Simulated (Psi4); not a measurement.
**MgBr (SMILES [Mg][Br]), run twice**

Aim: a geometry optimisation of MgBr at UHF/cc-pVTZ (density fitting).

Program for the calculation: Psi4 1.11.

## Step 1: The structure to begin with

The species is MgBr (2 atoms), meant as a doublet with charge 0. SMILES: `[Mg][Br]`. All atoms were displaced at random from a relaxed shape. The run starts from this shape.

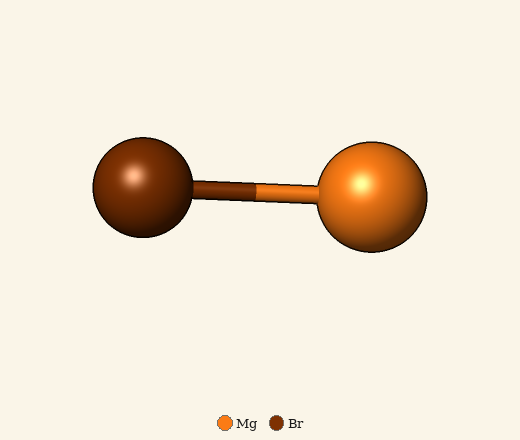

The structure, seen from a chosen angle (magnesium orange, bromine brown).

## Step 2: First attempt

calc.dat reads:

```
memory 1.6 GB

molecule geom {
  0 2
  Mg
  Br 1 R2

  R2 = 2.440309
  units angstrom
  symmetry c1
}

set {
  reference    uhf
  scf_type     disk_df
  geom_maxiter 2
}

energy_value = opt('scf/cc-pVTZ')
```

Command:

```bash
$ psi4 -n 1 calc.dat calc.out
```

calc.out:

```text
Psi4 1.11 release

gradient() will perform analytic gradient computation.

   => Loading Basis Set <=

    Name: CC-PVTZ
    Role: ORBITAL
    Keyword: BASIS

         ---------------------------------------------------------
                                   SCF
                              UHF Reference
                        1 Threads,   1525 MiB Core
         ---------------------------------------------------------

  ==> Geometry <==

    Molecular point group: c1
    Full point group: C_inf_v

    Geometry (in Angstrom), charge = 0, multiplicity = 2:

       Center              X                  Y                   Z               Mass
    ------------   -----------------  -----------------  -----------------  -----------------
         MG           0.000000000000     0.000000000000    -1.871514140993    23.985041697000
         BR           0.000000000000     0.000000000000     0.568794859007    78.918337600000

  Running in c1 symmetry.

  Rotational constants: A = ************  B =      0.15389  C =      0.15389 [cm^-1]
  Rotational constants: A = ************  B =   4613.58777  C =   4613.58777 [MHz]
  Nuclear repulsion =   91.076346676343036

  Charge       = 0
  Multiplicity = 2
  Electrons    = 47
  Nalpha       = 24
  Nbeta        = 23

  ==> Algorithm <==

[... 70 lines left out ...]
   @DF-UHF iter   1: -2771.91334445475468   -1.95303e+00   1.29406e-02 DIIS/ADIIS
[... 5 lines left out ...]
   @DF-UHF iter   7: -2772.14993427818672   -1.39794e-06   3.51681e-06 DIIS
[... 5 lines left out ...]
  Energy and wave function converged.
[... 44 lines left out ...]
    Final Occupation by Irrep:
[... 37 lines left out ...]
 Dipole X            :          0.0000000            0.0000000            0.0000000
[... 98 lines left out ...]
	  Convergence Criteria     1.00e-06 *    3.00e-04 *             o    1.20e-03 *             o~
[... 142 lines left out ...]
   @DF-UHF iter   4: -2772.15053576114542   -3.31772e-07   2.41255e-06 DIIS
[... 5 lines left out ...]
  Energy and wave function converged.
[... 44 lines left out ...]
    Final Occupation by Irrep:
[... 37 lines left out ...]
 Dipole X            :          0.0000000            0.0000000            0.0000000
[... 98 lines left out ...]
	  Convergence Criteria     1.00e-06 *    3.00e-04 *             o    1.20e-03 *             o
[... 3 lines left out ...]

Next Geometry in Ang
	Fragment 1 (Ang)

	   Mg   0.0000000000   0.0000000000  -1.8259898096
	   Br   0.0000000000   0.0000000000   0.5502957512

    Structure for next step:
    Molecular point group: c1
    Full point group: C_inf_v

    Geometry (in Angstrom), charge = 0, multiplicity = 2:

    MG
    BR            1          R2

    R2        =    2.3762855609

PsiException: Could not converge geometry optimization in 2 iterations.

psi4.driver.p4util.exceptions.OptimizationConvergenceError: Could not converge geometry optimization in 2 iterations.

Printing out the relevant lines from the Psithon --> Python processed input file:
    ""","geom")
    core.IO.set_default_namespace("geom")
    core.set_global_option("REFERENCE", "uhf")
    core.set_global_option("SCF_TYPE", "disk_df")
    core.set_global_option("GEOM_MAXITER", 2)
--> energy_value = opt('scf/cc-pVTZ')

!------------------------------------------------------------!
!                                                            !
!  Could not converge geometry optimization in 2 iterations. !
!                                                            !
!------------------------------------------------------------!

    Psi4 run time: 0:00:20.22
```

Run time: 22 s. Hardware: 1 thread of Intel Xeon Platinum 8259CL at 2.50GHz (Skylake/Cascade Lake), shared host; peak memory 0.84 GiB.

## Step 3: Reading the log

The run stopped without converging.

The telling line is `Could not converge geometry optimization in 2 iterations.`. The fault: few geometry steps. Among its listed settings the sound run differs in this, and the input shows the rest: geom maxiter 40 in place of 2.

## Step 4: Try two

brmg.dat reads:

```
memory 1.6 GB

molecule {
  0 2
  Mg
  Br 1 r2

  r2 = 2.440309
  symmetry c1
}

set reference uhf
set scf_type disk_df
set geom_maxiter 40

result, w = opt('hf/cc-pVTZ', return_wfn=True)
```

Command:

```bash
$ psi4 -n 1 brmg.dat brmg.out
```

brmg.out:

```text
[...]
  Running in c1 symmetry.
[...]
  Nuclear repulsion =   91.076346676343036
[...]
  Multiplicity = 2
[...]
  Nalpha       = 24
  Nbeta        = 23
[...]
    Number of basis functions: 77
[...]
   @DF-UHF iter   1: -2771.91334445475468   -1.95303e+00   1.29406e-02 DIIS/ADIIS
[...]
   @DF-UHF iter   7: -2772.15055998370644   -5.91172e-12   5.10862e-09 DIIS
[...]
   @S^2 Observed:                7.513352528E-01
[...]
    Orbital Energies [Eh]
    ---------------------
    Alpha Occupied:
       1A   -489.971479     2A    -65.112296     3A    -58.467108
       4A    -58.466525     5A    -58.466525     6A    -49.086098
       7A     -9.786000     8A     -7.395085     9A     -7.392545
      10A     -7.392545    11A     -3.824978    12A     -3.136257
      13A     -3.135431    14A     -3.135431    15A     -3.133431
      16A     -3.133431    17A     -2.341546    18A     -2.340380
      19A     -2.340380    20A     -0.955352    21A     -0.446770
      22A     -0.391505    23A     -0.391505    24A     -0.289154
    Alpha Virtual:
      25A      0.023324    26A      0.023324    27A      0.070671
[...]
  @DF-UHF Final Energy: -2772.15055998370644
   => Energetics <=
    Nuclear Repulsion Energy =             93.4631827295088300
    One-Electron Energy =               -4050.5151350473279308
    Two-Electron Energy =                1184.9013923341121881
    Total Energy =                      -2772.1505599837068985
  UHF NO Occupations:
  HONO-2 :   22  A 1.9999156
  HONO-1 :   23  A 1.9995262
[...]
 Multipole Moments:
 ------------------------------------------------------------------------------------
     Multipole            Electronic (a.u.)      Nuclear  (a.u.)        Total (a.u.)
 ------------------------------------------------------------------------------------
 L = 1.  Multiply by 2.5417464519 to convert [e a0] to [Debye]
 Dipole X            :         -0.0000000            0.0000000           -0.0000000
 Dipole Y            :          0.0000000            0.0000000            0.0000000
 Dipole Z            :          3.2803936           -4.6963843           -1.4159906
 Magnitude           :                                                    1.4159906
[...]
  -Total Gradient:
     Atom            X                  Y                   Z
    ------   -----------------  -----------------  -----------------
       1       -0.000000000000     0.000000000000    -0.000035056579
       2        0.000000000000    -0.000000000000     0.000035056542
[...]
    Final optimized geometry and variables:
    Molecular point group: c1
    Full point group: C_inf_v
    Geometry (in Angstrom), charge = 0, multiplicity = 2:
    MG
    BR            1          r2
    r2        =    2.3779890861
    Psi4 run time: 0:00:36.85
[...]
```

Standard output:

```text
Optimizer: Optimization complete!
```

Run time: 38 s. Hardware: 1 thread of Intel Xeon Platinum 8259CL at 2.50GHz (Skylake/Cascade Lake), shared host; peak memory 0.84 GiB.

Step by step:

| step | energy from the first frame kept (eV) | largest force (eV/Å) |
| --- | --- | --- |
| 0 | 0.0000 | 0.5232 |
| 1 | -0.0164 | 0.1095 |
| 2 | -0.0170 | 0.0143 |
| 3 | -0.0170 | 0.0018 |

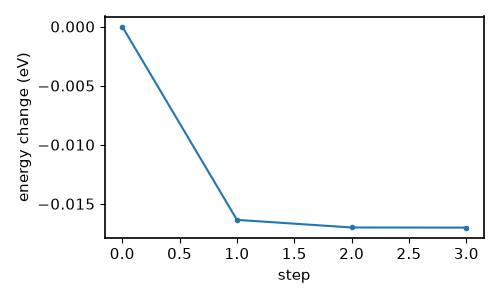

Energy along the run.

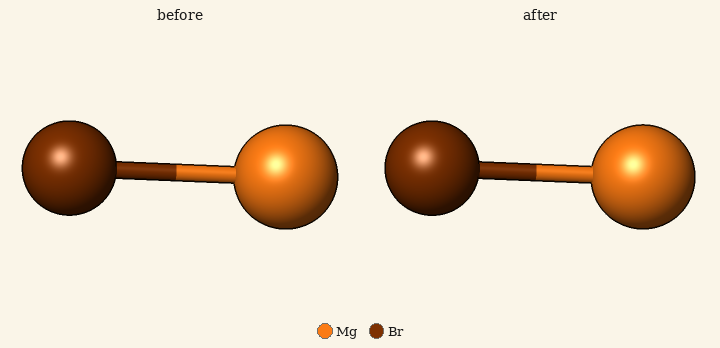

Before and after, at one scale.

After the run. Bond lengths: Mg1–Br2 2.378 Å.

## Step 5: Outcome

Level: UHF/cc-pVTZ (density fitting).

```
                          quantity           value
           total energy at the end  -2772.15056 Eh
                     dipole moment          3.60 D
HOMO energy (highest over α and β)        -7.87 eV
 LUMO energy (lowest over α and β)        -0.13 eV
                       bond length         2.378 Å
                              ⟨S²⟩           0.751
```

In words: The optimisation took 4 steps and changed the energy by -0.017 eV.
